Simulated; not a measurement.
**C₂H₈FGaSe: inputs that go wrong**

3 inputs were typed for C₂H₈FGaSe. Each is run as it stands; the log then has to tell whether the result can be used.

Program: an electronic-structure code, Gaussian basis. Level of theory: the settings change from run to run. These are calculated values, not measurements.

### 1 The relaxed structure

An earlier PBE0-D4 in a triple-zeta def2 set relaxation fixed the geometry.

13 atoms, charge 0, spin multiplicity 1.

Atoms are counted from 1 here; the program's logs count them from 0.

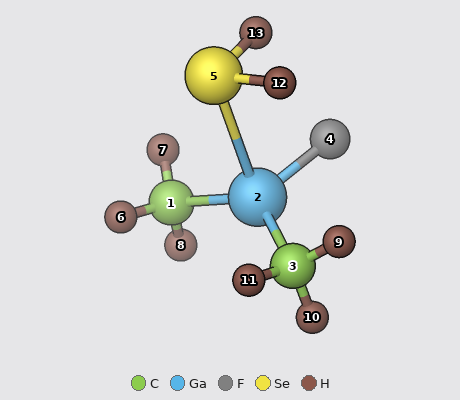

The structure; carbon green, gallium blue, fluorine grey, selenium yellow, hydrogen brown; atoms are numbered from 1 in the order of the file.

Coordinates:

```xyz
13

C    -2.0075    0.3919    0.1523
Ga   -0.2052   -0.1780   -0.3847
C     0.8609   -1.7447    0.1366
F     0.2794    0.4925   -1.9815
Se    1.2964    1.8892    0.7942
H    -2.1364    0.3527    1.2359
H    -2.2099    1.4079   -0.1911
H    -2.7551   -0.2667   -0.2974
H     1.8694   -1.6760   -0.2747
H     0.4018   -2.6570   -0.2528
H     0.9267   -1.8439    1.2223
H     2.5603    1.2708    0.3754
H     1.1396    2.5267   -0.5197
```

### 2 Input 1

Input file in.yaml:

```yaml
crystal:
  periodic: [true, true, true]
  atoms:
    - {symbol: C, position_ang: [-2.007535, 0.391895, 0.152257]}
    - {symbol: Ga, position_ang: [-0.205206, -0.178043, -0.384672]}
    - {symbol: C, position_ang: [0.860865, -1.744695, 0.136606]}
    - {symbol: F, position_ang: [0.279415, 0.492456, -1.981511]}
    - {symbol: Se, position_ang: [1.296431, 1.889232, 0.794219]}
    - {symbol: H, position_ang: [-2.136384, 0.352693, 1.235892]}
    - {symbol: H, position_ang: [-2.209893, 1.407900, -0.191061]}
    - {symbol: H, position_ang: [-2.755094, -0.266749, -0.297447]}
    - {symbol: H, position_ang: [1.869354, -1.676006, -0.274737]}
    - {symbol: H, position_ang: [0.401796, -2.657012, -0.252820]}
    - {symbol: H, position_ang: [0.926697, -1.843862, 1.222282]}
    - {symbol: H, position_ang: [2.560317, 1.270770, 0.375449]}
    - {symbol: H, position_ang: [1.139638, 2.526720, -0.519657]}
basis:
  gaussian: {orbitals: 6-31G, nuclear_model: gaussian}
hamiltonian: {xc: {name: revPBE}}
output: {forces: true}
```

Launch:

```console
dft run in.yaml --threads 4 --pin off --events-out ev --progress --plain --max-ram 11315MiB
```

The program printed:

```text
Error: YAML parse error: error: line 2 column 3: crystal: missing field `lattice` (a structure is typed as `lattice` and `atoms`, a molecule's as `atoms` in Å alone, or read from a run's directory, `checkpoint`)
 --> <input>:2:3
  |
1 | crystal:
2 |   periodic: [true, true, true]
  |   ^ crystal: missing field `lattice` (a structure is typed as `lattice` and `atoms`, a molecule's as `atoms` in Å alone, or read from a run's directory, `checkpoint`)
3 |   atoms:
4 |     - {symbol: C, position_ang: [-2.007535, 0.391895, 0.152257]}
  |
```

It took 0.05 s on 4 threads of Arm Neoverse V1, shared host.

Diagnosis: The program refused the input. The molecule is marked periodic without a cell. Fix: set periodic to false, or give a lattice.

### 3 Input 2

Input file in.yaml:

```yaml
crystal:
  periodic: [false, false, false]
  atoms:
    - {symbol: C, position_ang: [-2.007535, 0.391895, 0.152257]}
    - {symbol: Ga, position_ang: [-0.205206, -0.178043, -0.384672]}
    - {symbol: C, position_ang: [0.860865, -1.744695, 0.136606]}
    - {symbol: F, position_ang: [0.279415, 0.492456, -1.981511]}
    - {symbol: Se, position_ang: [1.296431, 1.889232, 0.794219]}
    - {symbol: H, position_ang: [-2.136384, 0.352693, 1.235892]}
    - {symbol: H, position_ang: [-2.209893, 1.407900, -0.191061]}
    - {symbol: H, position_ang: [-2.755094, -0.266749, -0.297447]}
    - {symbol: H, position_ang: [1.869354, -1.676006, -0.274737]}
    - {symbol: H, position_ang: [0.401796, -2.657012, -0.252820]}
    - {symbol: H, position_ang: [0.926697, -1.843862, 1.222282]}
    - {symbol: H, position_ang: [2.560317, 1.270770, 0.375449]}
    - {symbol: H, position_ang: [1.139638, 2.526720, -0.519657]}
basis:
  gaussian: {orbitals: STO-3G, nuclear_model: gaussian}
magnetization: {spin_polarized: true, initial_magnetization: 1}
hamiltonian: {xc: {name: LC-wPBE}}
scf: {lower_state_search: light}
output: {forces: true}
```

The command is unchanged.

The program printed:

```text
Error: a molecule whose nuclei and cores have a total charge of 94 cannot have a net charge of 0 together with 1 unpaired electrons
```

Run time: 0.05 s. Hardware: 4 threads of Arm Neoverse V1, shared host.

**Diagnosis.** Refused before any calculation. The number of unpaired electrons doesn't fit the electron count. To mend it, make charge and initial_magnetization agree: an even electron count takes an even number of unpaired electrons.

### 4 Input 3

Input file in.yaml:

```yaml
crystal:
  periodic: [false, false, false]
  atoms:
    - {symbol: C, position_ang: [-2.007535, 0.391895, 0.152257]}
    - {symbol: Ga, position_ang: [-0.205206, -0.178043, -0.384672]}
    - {symbol: C, position_ang: [0.860865, -1.744695, 0.136606]}
    - {symbol: F, position_ang: [0.279415, 0.492456, -1.981511]}
    - {symbol: Se, position_ang: [1.296431, 1.889232, 0.794219]}
    - {symbol: H, position_ang: [-2.136384, 0.352693, 1.235892]}
    - {symbol: H, position_ang: [-2.209893, 1.407900, -0.191061]}
    - {symbol: H, position_ang: [-2.755094, -0.266749, -0.297447]}
    - {symbol: H, position_ang: [1.869354, -1.676006, -0.274737]}
    - {symbol: H, position_ang: [0.401796, -2.657012, -0.252820]}
    - {symbol: H, position_ang: [0.926697, -1.843862, 1.222282]}
    - {symbol: D, position_ang: [2.560317, 1.270770, 0.375449]}
    - {symbol: H, position_ang: [1.139638, 2.526720, -0.519657]}
basis:
  gaussian: {orbitals: def2-TZVP}
hamiltonian: {xc: {name: wB97}}
```

The command is unchanged.

The program printed:

```text
Error: YAML parse error: error: line 15 column 16: `D` is not an element symbol (H … Og, case-exact)
  --> <input>:15:16
   |
13 |     - {symbol: H, position_ang: [0.401796, -2.657012, -0.252820]}
14 |     - {symbol: H, position_ang: [0.926697, -1.843862, 1.222282]}
15 |     - {symbol: D, position_ang: [2.560317, 1.270770, 0.375449]}
   |                ^ `D` is not an element symbol (H … Og, case-exact)
16 |     - {symbol: H, position_ang: [1.139638, 2.526720, -0.519657]}
17 | basis:
   |
```

It took 0.05 s on 4 threads of Arm Neoverse V1, shared host.

Diagnosis: Refused before any calculation. An element symbol is wrong. Fix: correct the symbol.

### 5 Summary

```csv
input,level,ended,cause,time
1,revPBE/6-31G,refused,the molecule is marked periodic without a cell,0.05 s
2,LC-wPBE/STO-3G,refused,the number of unpaired electrons doesn't fit the electron count,0.05 s
3,wB97/def2-TZVP,refused,an element symbol is wrong,0.05 s
```

3 refused. A refusal costs next to no computing time.
